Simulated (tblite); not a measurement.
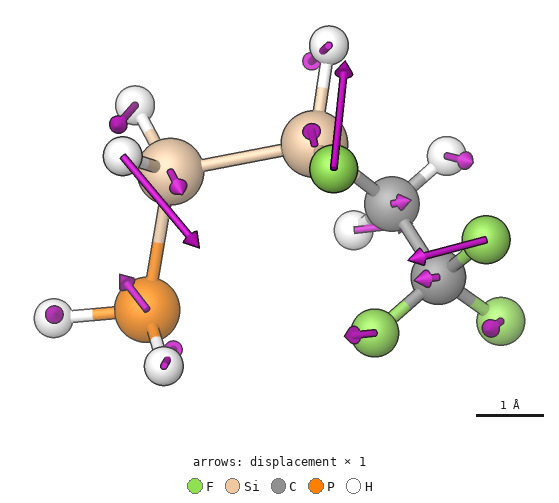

A relaxation of C2H7F4PSi2. The starting structure is drawn; purple arrows show the displacements, at their true length. The two geometries are superimposed by the best rigid fit.

A ball-and-stick model, seen at a tilt.

These are results of GFN2-xTB geometry optimisation, gas phase (tblite), not measurements. 

**What happened in the run?**

The energy falls by 1.221 eV in 230 geometry steps. The largest moves after the best rigid fit, 1.96 Å, are those of F and H atoms. Largest moves by element: F 1.96 Å, H 1.94 Å, P 0.84 Å, Si 0.69 Å, C 0.45 Å. Among the contacts that change: Si–Si 2.222 → 2.319 Å, H–P 1.471 → 1.381 Å, C–Si 1.840 → 1.924 Å, F–Si 1.700 → 1.616 Å. Among the angles between lasting bonds that change: H–P–H 108.2° → 92.6°, Si–Si–H 108.2° → 122.7°, Si–P–H 107.8° → 94.7°. Among other motions, groups turn about Si–Si by about 95°, C–Si by about 70°. Cost: 4.8 s on 1 thread of Intel(R) Xeon(R) Platinum 8259CL CPU @ 2.50GHz, on a shared host.
